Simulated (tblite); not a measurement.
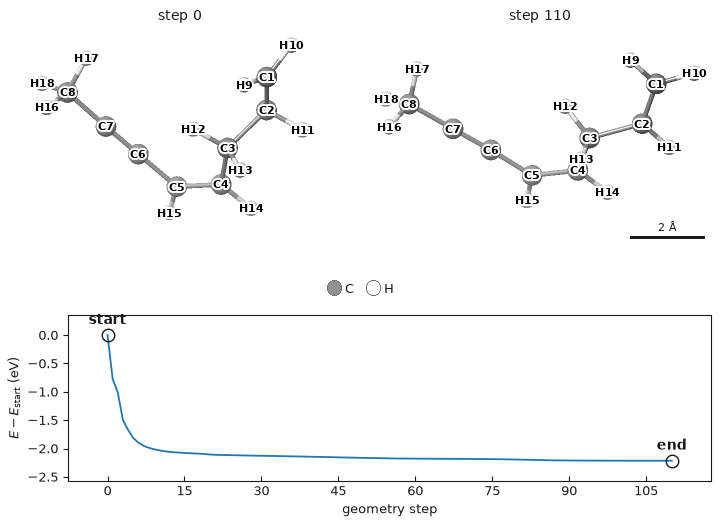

First and last geometry of a relaxation of C8H10 (charge +1, multiplicity 2), with the history of the run. The picture is a ball-and-stick view, seen at a tilt.

These are results of tblite, GFN2-xTB geometry optimisation, gas phase, not measurements. 

Question: What do the curves and the structures tell?

Answer: It converged. The atom that moves furthest after the best rigid fit is H10 (1.40 Å). Largest moves by element: H 1.40 Å, C 0.82 Å. Some distances before and after: C1–C2 1.496 → 1.333 Å, C5–C6 1.455 → 1.383 Å, C7–C8 1.468 → 1.418 Å, C2–H11 1.120 → 1.081 Å. Bond angles that change, for instance: C1–C2–C3 106.0° → 122.7°, C1–C2–H11 109.1° → 120.5°, C3–C2–H11 107.2° → 116.8°. Among other motions, groups turn about C3–C4 by about 35°. After 110 geometry steps the energy has fallen by 2.216 eV. The run took 0.56 s on 1 thread of Arm Neoverse V2 (shared host).

```
step  E − E(0), eV
   0        0.0000
   1       -0.7733
   2       -1.0110
   3       -1.4989
   4       -1.6718
   5       -1.8133
   6       -1.8951
   7       -1.9521
   8       -1.9859
   9       -2.0122
  10       -2.0313
  15       -2.0777
  21       -2.1110
  26       -2.1211
  31       -2.1295
  36       -2.1382
  42       -2.1493
  47       -2.1598
  52       -2.1691
  57       -2.1767
  63       -2.1804
  68       -2.1831
  73       -2.1855
  78       -2.1916
  84       -2.2026
  89       -2.2100
  94       -2.2134
  99       -2.2150
 105       -2.2154
 110       -2.2156
```
